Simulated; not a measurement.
Band-structure calculation of Zr$_{2}$Pd$_{2}$Se

System: Zr$_{2}$Pd$_{2}$Se (Pmmm, 5 atoms in the cell).
Method: DFT PBE, scalar-relativistic, plane waves, PAW, no spin polarisation.

The structure was made by a generator, so it may or may not be a known phase. Figures and captions count atoms from 1; the log counts them from 0 in places.

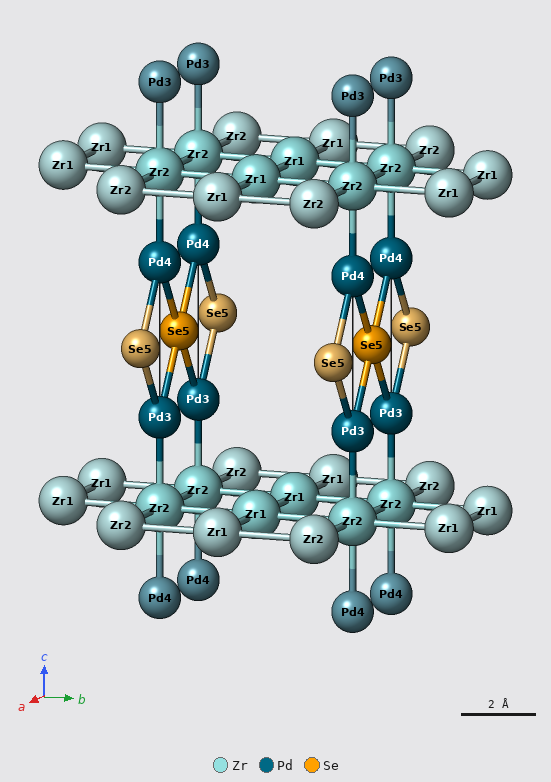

**Figure 1.** The structure as given in the input (ball-and-stick view of the cell of the calculation, seen slightly off an axis; neighbours outside the cell are drawn fainter; atoms are numbered from 1 in the order of the input). An atom can appear more than once, as a periodic image. Near neighbours in the periodic cell (some may lie outside the picture): Zr has 4 Zr at 2.82 to 2.86 Å; Zr has 2 Pd at 2.50 Å and 4 Zr at 2.82 to 2.86 Å; Pd has 2 Se at 2.58 Å and 1 Zr at 2.50 Å; Se has 4 Pd at 2.58 Å.

## Input
```yaml
crystal:
  lattice:
    - [2.86279374, 0.0, 0.0]
    - [0.0, 5.6483868048, 0.0]
    - [0.0, 0.0, 9.2975821108]
  atoms:
    - { symbol: Zr, position: [0.0, 0.5, 0.0] }
    - { symbol: Zr, position: [0.0, 0.0, 0.0] }
    - { symbol: Pd, position: [0.0, 0.0, 0.268765973] }
    - { symbol: Pd, position: [0.0, 0.0, 0.731234027] }
    - { symbol: Se, position: [0.5, 0.0, 0.5] }
basis:
  ecutwfc: 420
kpoints:
  mp_grid: { grid: [14, 8, 4] }
  band_path:
    path:
      - [[0.0, 0.0, 0.0], [0.5, 0.0, 0.0], [0.5, 0.5, 0.0], [0.0, 0.5, 0.0], [0.0, 0.0, 0.0], [0.0, 0.0, 0.5], [0.5, 0.0, 0.5], [0.5, 0.5, 0.5], [0.0, 0.5, 0.5], [0.0, 0.0, 0.5]]
      - [[0.5, 0.0, 0.0], [0.5, 0.0, 0.5]]
      - [[0.0, 0.5, 0.0], [0.0, 0.5, 0.5]]
      - [[0.5, 0.5, 0.0], [0.5, 0.5, 0.5]]
    npoints: 14
hamiltonian:
  xc: pbe
scf:
  occupations: { method: gaussian, width: 0.1 }
  n_extra_bands: 12
output:
  forces: true
  stress: true
  eigenvalues: true
  populations: true
  dos: { projected: true, de: 0.02, nscf_kmesh: { grid: [17, 10, 5] } }
  bader: true
```

Run on 1 thread of Intel Xeon @ 2.50GHz (Skylake/Cascade Lake), 189 GiB of memory available, shared host.

Launch command:
```bash
dft run input.yaml --threads 1 --pin off --max-ram 2560MiB --backend cpu --events-out ev --progress --plain --runs-dir out
```

## The program's output
```
scf.n_extra_bands = 12 over 38 filled bands (N_el = 76.0): the run solves 50 bands
Engine: dft, x86_64-unknown-linux-gnu
Pseudopotentials: kind: paw
Pseudopotential: Zr, paw, valence charge 12, recommended cutoff 420 eV (normal), Zr.paw
Pseudopotential: Pd, paw, valence charge 18, recommended cutoff 420 eV (normal), Pd.paw
Pseudopotential: Se, paw, valence charge 16, recommended cutoff 420 eV (normal), Se.paw
Functional definition: PBE
  parameter kappa = 0.804
  parameter beta = 0.06672455060314922
  exchange = pbe_x(kappa = kappa, mu = beta*pi^2/3)
  correlation = pbe_c(beta = beta)
Crystal: 5 atoms, lattice volume = 150.343 Å³
Basis set: ecut = 420 eV, 2961 PW (Γ), exchange–correlation on 40×80×128 points (8 copies of the dense FFT grid, shifted against one another)
Bands: 50, of which v1, the nominal top of the filled ones, is band 38 counted from 1 (37 counted from 0)
Symmetry: 8 space group operations
Space group: Pmmm (ITA 47), of the structure as read, at distance tolerance 5.3e-5 Å
k-points: 120 of 448
Non-local potential: Zr, projectors of the file, l = 0: 3, l = 1: 2, l = 2: 2, l = 3: 2
Non-local potential: Pd, projectors of the file, l = 0: 2, l = 1: 2, l = 2: 2, l = 3: 1
Non-local potential: Se, projectors of the file, l = 0: 2, l = 1: 2, l = 2: 3, l = 3: 1
PAW form: soft (Blöchl's): semilocal exchange-correlation on the pseudo side does not see the compensation charge
PAW one-centre angular grid: Zr, 590 points (default); XC on 64 Gauss nodes
PAW one-centre angular grid: Pd, 590 points (default); XC on 64 Gauss nodes
PAW one-centre angular grid: Se, 590 points (default); XC on 64 Gauss nodes
Initial density: superposition of atomic densities (neutral atoms: chi_scale 0, normalization atom), corrected by the library's trained network
Initial wavefunctions: pseudopotential atomic-orbital guess
Functional: x = pbe(κ = 0.804, μ = 0.2195149727645171), c = pbe(β = 0.06672455060314922)
SCF iter   1: F=—  HF=-27779.390213 eV  |F-HF|=—  |Δ(HF+E_count)|=         —  Δρ=1.07e-2  dr2=1.02e0  ethr=1.77e-3  ⟨swp⟩=6.1  Hψ=22082  notcnv=0  defer=58
preconditioner: auto → LDOS  [metal: Δε(μ)=0.022 eV  Ē_g=6.026 eV  σ=0.100 eV  W_gap=0.12  n_scr=32 (ndim 8)  ℏωp=17.7 eV  f_vac=0.224  D(μ)=4.24/eV (n_scr^D=20)  β→1.0]
SCF iter   2: F=—  HF=-27779.602545 eV  |F-HF|=—  |Δ(HF+E_count)|=   2.12e-1  Δρ=2.19e-2  dr2=5.21e0  ethr=1.34e-3  ⟨swp⟩=2.1  Hψ=8104  notcnv=0  defer=407  recentre
SCF iter   3: F=—  HF=-27779.327051 eV  |F-HF|=—  |Δ(HF+E_count)|=   2.75e-1  Δρ=5.25e-3  dr2=2.89e-1  ethr=1.34e-3  ⟨swp⟩=2.0  Hψ=8197  notcnv=0  defer=276
SCF iter   4: F=—  HF=-27779.315357 eV  |F-HF|=—  |Δ(HF+E_count)|=   1.17e-2  Δρ=2.01e-3  dr2=3.21e-2  ethr=3.80e-4  ⟨swp⟩=1.1  Hψ=6824  notcnv=0  defer=283
SCF iter   5: F=—  HF=-27779.314094 eV  |F-HF|=—  |Δ(HF+E_count)|=   1.26e-3  Δρ=9.79e-4  dr2=9.38e-3  ethr=4.22e-5  ⟨swp⟩=1.2  Hψ=5650  notcnv=0  defer=295
SCF iter   6: F=—  HF=-27779.313749 eV  |F-HF|=—  |Δ(HF+E_count)|=   3.45e-4  Δρ=9.79e-5  dr2=1.83e-5  ethr=1.23e-5  ⟨swp⟩=1.1  Hψ=5487  notcnv=0  defer=295
SCF iter   7: F=—  HF=-27779.313756 eV  |F-HF|=—  |Δ(HF+E_count)|=   6.67e-6  Δρ=4.49e-5  dr2=6.21e-6  ethr=2.41e-8  ⟨swp⟩=2.0  Hψ=7559  notcnv=0  defer=296
SCF iter   8: F=—  HF=-27779.313757 eV  |F-HF|=—  |Δ(HF+E_count)|=   7.27e-7  Δρ=1.24e-5  dr2=4.25e-7  ethr=8.17e-9  ⟨swp⟩=1.9  Hψ=6623  notcnv=0  defer=296
SCF iter   9: F=—  HF=-27779.313757 eV  |F-HF|=—  |Δ(HF+E_count)|=   3.06e-8  Δρ=5.12e-6  dr2=2.37e-7  ethr=1.32e-10  ⟨swp⟩=10.4  Hψ=24409  notcnv=0
SCF iter  10: F=-27779.313757 eV  HF=-27779.313757 eV  |F-HF|=3.04e-8  |Δ(HF+E_count)|=   2.64e-9  Δρ=1.97e-6  dr2=3.33e-8  ethr=1.32e-10  ⟨swp⟩=3.0  Hψ=18029  notcnv=0
SCF 1 converged in 10 iterations: F = -27779.313757 eV  dr2 = 3.33e-8
  greatest PAW one-centre occupation: 1.000 electrons in one spin orbital (limit 2), on the Se atom at site 4 (counted from 0), in its partial waves of l = 2
```

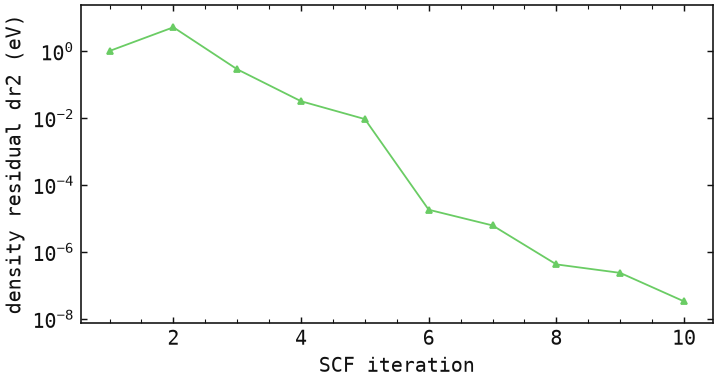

**Figure 2.** Convergence of the self-consistent field: density residual dr2 against the SCF iteration. The residual comes down, with one marked jump up, by a factor of about 5, at step 2.

```
NSCF: frozen V_eff on 172 k-points
NSCF: frozen V_eff on 162 k-points
SCF converged after 10 iterations
Free energy (F): -27779.313757 eV
Harris-Foulkes:  -27779.313757 eV  (|F-HF|=3.04e-8)
Internal energy: -27779.283258 eV  (E = F + TS)
E sigma→0 (E₀):  -27779.298507 eV
Entropy (-TS):   -0.030499 eV (-6.100 meV/atom)
Fermi energy:    7.929467 eV
--- Per-component energies (eV) ---
  E_band       = -1424.002704
  E_kinetic    = 1812.832749
  E_local      = -12560.186371  (includes V_loc(G=0)·N_el)
  E_nonlocal   = 5.810515
  E_hartree    = 5411.322326
  E_xc         = -760.857021
  E_vxc        = -897.764760  (∫ρ·V_xc dr)
  E_paw        = -15323.937738  (= ΣΔE_a)
  E_vpaw       = -607.336629  (= ΣTr[D̂ρ^β])
  E_aug_tail   = -0.000145  (compensation charges beyond the density's cutoff)
  E_ewald      = -6364.267573
  E_smearing   = -0.030499  (= −TS)
  E_closure    = 0.000000  (closes the sum)
  Σ components = -27779.313757   (vs F -27779.313757, Δ=0.00e0)
--- Forces (eV/Å), atoms counted from 1 ---
  atom   1  Zr     0.00000000    -0.00000000     0.00000000
  atom   2  Zr    -0.00000000     0.00000000     0.00000000
  atom   3  Pd     0.00000000     0.00000000    -0.00013551
  atom   4  Pd    -0.00000000    -0.00000000     0.00013551
  atom   5  Se     0.00000000    -0.00000000     0.00000000
  max |Σ_I F_I| component: 5.15e-29 eV/Å
--- Stress (GPa, compression-positive) ---
        0.000384      -0.000000       0.000000
       -0.000000      -0.005296      -0.000000
        0.000000      -0.000000       0.003983
  P = ⅓ Tr σ = -0.0003 GPa (-0.003 kbar)
--- Band table (eV; the first three rows and the last of 120) ---
  k-point 0: bands = ["-76.1224", "-76.1224", "-42.2353", "-42.2116", "-41.7154", "-41.7144", "-41.6321", "-41.6320", "-41.1049", "-40.4645", "-39.9884", "-39.9799", "-39.8517", "-39.8262", "-39.7979", "-19.6441", "-19.3148", "-18.7017", "-18.3250", "-18.0802", "-17.8618", "-5.9441", "2.5623", "3.7672", "4.2542", "4.3299", "4.6367", "4.6612", "5.0961", "5.7104", "5.8874", "5.9514", "6.3586", "6.6115", "6.6475", "6.7965", "6.8080", "7.0995", "7.3767", "8.2276", "9.5086", "10.2319", "10.6504", "11.1686", "11.8386", "11.9247", "12.3405", "12.6241", "12.9577", "13.1191"]
  k-point 1: bands = ["-76.1224", "-76.1224", "-42.2345", "-42.2124", "-41.7154", "-41.7144", "-41.6321", "-41.6320", "-41.1049", "-40.4645", "-39.9884", "-39.9799", "-39.8517", "-39.8262", "-39.7979", "-19.6441", "-19.3148", "-18.7018", "-18.3250", "-18.0802", "-17.8618", "-5.9415", "2.4220", "3.9320", "4.1942", "4.2714", "4.4540", "4.9486", "5.4266", "5.6337", "5.9384", "5.9780", "6.1620", "6.3884", "6.6935", "6.7979", "6.8065", "7.0974", "7.8184", "7.8496", "9.5434", "9.9495", "10.6504", "11.0365", "11.8808", "12.0548", "12.4497", "12.7289", "12.7370", "13.2606"]
  k-point 2: bands = ["-76.1224", "-76.1224", "-42.2336", "-42.2134", "-41.7154", "-41.7144", "-41.6321", "-41.6320", "-41.1049", "-40.4644", "-39.9884", "-39.9799", "-39.8517", "-39.8262", "-39.7979", "-19.6441", "-19.3148", "-18.7018", "-18.3250", "-18.0802", "-17.8618", "-5.9390", "2.3074", "4.1174", "4.1656", "4.2197", "4.2975", "5.3543", "5.5854", "5.6608", "5.7392", "5.9241", "6.0405", "6.4489", "6.8001", "6.8043", "6.8983", "7.0362", "7.3236", "8.1888", "9.5688", "9.6388", "10.6504", "10.9268", "11.9060", "12.1491", "12.4382", "12.7407", "12.8287", "13.4648"]
  k-point 119: bands = ["-76.1118", "-76.1118", "-42.2195", "-42.1982", "-41.8570", "-41.8558", "-41.6195", "-41.6195", "-40.9308", "-40.3174", "-39.9838", "-39.9700", "-39.8572", "-39.8258", "-39.7939", "-19.5945", "-19.1812", "-19.1481", "-18.9887", "-18.5545", "-18.4783", "-3.9371", "1.8660", "3.0172", "4.4373", "4.6388", "4.9786", "5.1683", "5.3173", "5.6935", "6.3901", "6.4974", "6.6188", "7.1300", "7.2526", "7.3805", "7.9182", "8.0180", "8.4986", "9.5001", "9.7652", "9.9338", "9.9549", "9.9908", "10.6379", "12.8103", "13.4013", "13.5845", "13.6138", "13.8358"]
--- Löwdin populations: 5 sites ---
  site symbol       q [e]
     0     Zr     11.8737
     1     Zr     12.2643
     2     Pd     17.2653
     3     Pd     17.2653
     4     Se     16.5840
  spilling = 0.009834 (of n_electrons = 76.000000)
--- Bader charges: 5 sites ---
  site symbol  charge [e]  shift [e]
     0     Zr      0.3344     0.0000
     1     Zr      0.5354     0.0004
     2     Pd     -0.3313     0.0013
     3     Pd     -0.3313     0.0013
     4     Se     -0.2073     0.0023
  estimated error of the sums over rays = 5.7e-4 e
```

## File bader_charges.tsv
```
# site	symbol	x_ang	y_ang	z_ang	partial_charge_e	electrons	volume_ang3	relative_density_drop	shared_charge_e	partial_wave_shift_e
# quadrature_error_electrons = 5.7e-4
0	Zr	0.0000	2.8242	0.0000	0.33444	39.66556	31.30	-	0.33444	0.00000
1	Zr	0.0000	0.0000	0.0000	0.53540	39.46460	20.23	-	0.53540	0.00038
2	Pd	0.0000	0.0000	2.4989	-0.33126	46.33126	28.44	-	-0.33126	0.00131
3	Pd	0.0000	0.0000	6.7987	-0.33126	46.33126	28.44	-	-0.33126	0.00131
4	Se	1.4314	0.0000	4.6488	-0.20732	34.20732	28.82	-	-0.20732	0.00225
```

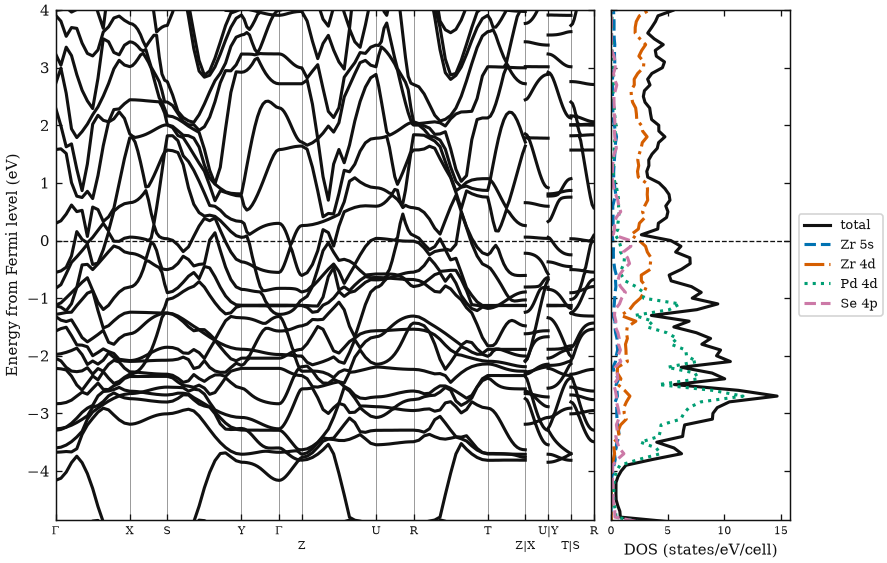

**Figure 3.** Band structure along Γ–X–S–Y–Γ–Z–U–R–T–Z|X–U|Y–T|S–R and density of states (projected on Löwdin-orthogonalised atomic shells), with energies from the Fermi level. Bands cross the Fermi level: a metal at this level of theory.

## Summary

```json
{"quantity": "outcome", "value": "converged"}
{"quantity": "space group (tolerance 0.01 Å)", "value": "Pmmm (47)"}
{"quantity": "electrons treated", "value": "76"}
{"quantity": "free energy", "value": "−27779.3138 eV"}
{"quantity": "Fermi energy", "value": "7.929 eV"}
{"quantity": "gap on the k-point mesh", "value": "none (metallic)"}
{"quantity": "pressure", "value": "0.00 GPa"}
{"quantity": "largest force (length of the vector)", "value": "under 0.001 eV/Å"}
{"quantity": "wall time", "value": "6.5 min"}
{"quantity": "peak memory", "value": "1.1 GiB"}
```
